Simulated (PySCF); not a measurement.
# Ways to converge the SCF of SbP⁺

The same problem is solved with other solver options, one edit a run.

Program: PySCF 2.14.0. Level of theory: method and basis as typed in the scripts. These are calculated values, not measurements.

5 further runs of the same task are left out: 1 for a known fault of the program, 4 that didn't finish.

## 1. Where the work starts

SbP⁺: 2 atoms, charge 1, spin multiplicity 2.

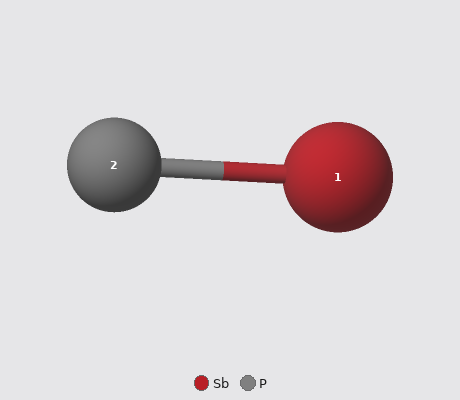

Start geometry, drawn with antimony red, phosphorus grey; atoms are numbered from 1 in the order of the file.

## 2. The run that the others are compared with

input.py reads:

```python
from pyscf import gto, scf, mp

mol = gto.M(
    atom='Sb 0 0 0; P 0 0 2.403',
    basis='def2-svp',
    ecp={'Sb': 'def2-svp'},
    charge=1,
    spin=1,
    symmetry=True,
    verbose=3,
)
mf = scf.UHF(mol)
mf.kernel()
mp.MP2(mf, frozen=9).kernel()
mf.dip_moment()
print('orbital energies (hartree):', [e[max(0, n-3):n+3].round(4) for e, n in zip(mf.mo_energy, mol.nelec)])
```

The run is started by

```sh
$ OMP_NUM_THREADS=1 python input.py
```

Its log is not repeated here.

Base result: E(SCF) = -579.516175 Eh, E(MP2) − E(SCF) = -0.22990 Eh, ⟨S²⟩ = 0.782.

The bond length is a typed value, not an optimised one. The dipole of an ion depends on the origin.

## 3. Convergence threshold 1e-13 hartree

Edit 1 changes convergence threshold: default → 1e-13 hartree.

input.py, as its differences from that of step 2:

```diff
@@ -12,2 +12,3 @@
 mf = scf.UHF(mol)
+mf.conv_tol = 1e-13
 mf.kernel()
```

The run is started by

```sh
$ OMP_NUM_THREADS=1 python input.py
```

Output:

```text
converged SCF energy = -579.516174968771  <S^2> = 0.78207222  2S+1 = 2.0318191
E(UMP2) = -579.746077690725  E_corr = -0.229902721953563
E(SCS-UMP2) = -579.738589661158  E_corr = -0.222414692386586

WARN: System has nonzero charge 1; the dipole moment is origin-dependent.
Location of origin: [0. 0. 0.]

Dipole moment(X, Y, Z, Debye):  0.00000,  0.00000,  2.64941
orbital energies (hartree): [array([-0.6499, -0.5446, -0.5446, -0.2474, -0.2474, -0.1184]), array([-0.7926, -0.5389, -0.5389, -0.2991, -0.2358, -0.2358])]
```

It took 1.8 s on 1 thread of Arm Neoverse N1, shared host.

Result: E(SCF) = -579.516175 Eh (no change), E(MP2) − E(SCF) = -0.22990 Eh, ⟨S²⟩ = 0.782.

## 4. Point-group symmetry off

Edit 2 changes point-group symmetry: on → off.

input.py, as its differences from that of step 2:

```diff
@@ -8,3 +8,2 @@
     spin=1,
-    symmetry=True,
     verbose=3,
```

The run is started by

```sh
$ OMP_NUM_THREADS=1 python input.py
```

Output:

```text
WARN: HOMO -0.761990698326038 >= LUMO -0.761990698326038

converged SCF energy = -579.516174968756  <S^2> = 0.78207264  2S+1 = 2.0318195
E(UMP2) = -579.746077950666  E_corr = -0.229902981909403
E(SCS-UMP2) = -579.738589893736  E_corr = -0.22241492497973

WARN: System has nonzero charge 1; the dipole moment is origin-dependent.
Location of origin: [0. 0. 0.]

Dipole moment(X, Y, Z, Debye):  0.00000, -0.00000,  2.64945
orbital energies (hartree): [array([-0.6499, -0.5446, -0.5446, -0.2474, -0.2474, -0.1184]), array([-0.7926, -0.5389, -0.5389, -0.2991, -0.2358, -0.2358])]
```

Run time: 1.6 s. Hardware: 1 thread of Arm Neoverse N1, shared host.

Outcome: E(SCF) = -579.516175 Eh (no change), E(MP2) − E(SCF) = -0.22990 Eh, ⟨S²⟩ = 0.782.

## 5. Second-order solver on

Edit 3 changes second-order solver: off → on.

input.py, as its differences from that of step 2:

```diff
@@ -12,2 +12,3 @@
 mf = scf.UHF(mol)
+mf = mf.newton()
 mf.kernel()
```

The run is started by

```sh
$ OMP_NUM_THREADS=1 python input.py
```

Output:

```text
converged SCF energy = -579.579969399162  <S^2> = 2.3383526  2S+1 = 3.2176716
E(UMP2) = -579.716617953821  E_corr = -0.136648554659486
E(SCS-UMP2) = -579.709687741639  E_corr = -0.129718342476891

WARN: System has nonzero charge 1; the dipole moment is origin-dependent.
Location of origin: [0. 0. 0.]

Dipole moment(X, Y, Z, Debye):  0.00000,  0.00000,  4.37732
orbital energies (hartree): [array([-0.6421, -0.6387, -0.6387, -0.1914, -0.1914, -0.1094]), array([-0.7747, -0.5666, -0.5666, -0.2897, -0.1722, -0.1722])]
```

It took 1.9 s on 1 thread of Arm Neoverse N1, shared host.

Result: E(SCF) = -579.579969 Eh (-1.7359 eV from the base), E(MP2) − E(SCF) = -0.13665 Eh, ⟨S²⟩ = 2.338.

⟨S²⟩ = 2.34 against 0.75 for a pure state: the determinant is spin-contaminated.

## 6. Smearing width 0.005 hartree

Edit 4 changes smearing width: none → 0.005 hartree; step after the SCF: mp2 → none.

input.py, as its differences from that of step 2:

```diff
@@ -1,2 +1,2 @@
-from pyscf import gto, scf, mp
+from pyscf import gto, scf
 
@@ -12,4 +12,4 @@
 mf = scf.UHF(mol)
+mf = scf.addons.smearing_(mf, sigma=0.005, method='fermi')
 mf.kernel()
-mp.MP2(mf, frozen=9).kernel()
 mf.dip_moment()
```

The run is started by

```sh
$ OMP_NUM_THREADS=1 python input.py
```

Output:

```text
converged SCF energy = -579.449723204357  <S^2> = -7.1054274e-15  2S+1 = 1

WARN: System has nonzero charge 1; the dipole moment is origin-dependent.
Location of origin: [0. 0. 0.]

Dipole moment(X, Y, Z, Debye):  0.00000,  0.00000,  3.17896
orbital energies (hartree): [array([-0.5969, -0.483 , -0.483 , -0.23  , -0.23  , -0.0972]), array([-0.8342, -0.5969, -0.483 , -0.483 , -0.23  , -0.23  ])]
```

Wall time 1.4 s (1 thread of Arm Neoverse N1, shared host).

Result: E(SCF) = -579.449723 Eh, ⟨S²⟩ = 0.000.

Smearing with one chemical potential does not keep the typed spin. The energy is that at the smeared occupations, without the entropy term. Smearing with one chemical potential need not keep the typed spin, and ⟨S²⟩ has no meaning at fractional occupations. Both spins end with the same levels: the smearing has lost the typed open shell.

## 7. All runs together

| run | E(SCF) (hartree) | from base (eV) | after the SCF |
| --- | --- | --- | --- |
| base | -579.516175 | 0 | MP2 correlation -6.256 eV, core frozen |
| convergence threshold 1e-13 hartree | -579.516175 | 0.0000 | MP2 correlation -6.256 eV, core frozen |
| point-group symmetry off | -579.516175 | 0.0000 | MP2 correlation -6.256 eV, core frozen |
| second-order solver on | -579.579969 | -1.7359 | MP2 correlation -3.718 eV, core frozen |
| smearing width 0.005 hartree | -579.449723 | not comparable | n/a |

Wall time on 1 thread of Arm Neoverse N1, shared host, start-up included: base 1.8 s; convergence threshold 1e-13 hartree 1.8 s; point-group symmetry off 1.6 s; second-order solver on 1.9 s; smearing width 0.005 hartree 1.4 s.

What this shows: The SCF energy stays the same, to the digits that matter, with convergence threshold 1e-13 hartree or point-group symmetry off. With second-order solver on the SCF ends in another solution, 1.74 eV lower: the path to self-consistency decides the state here.
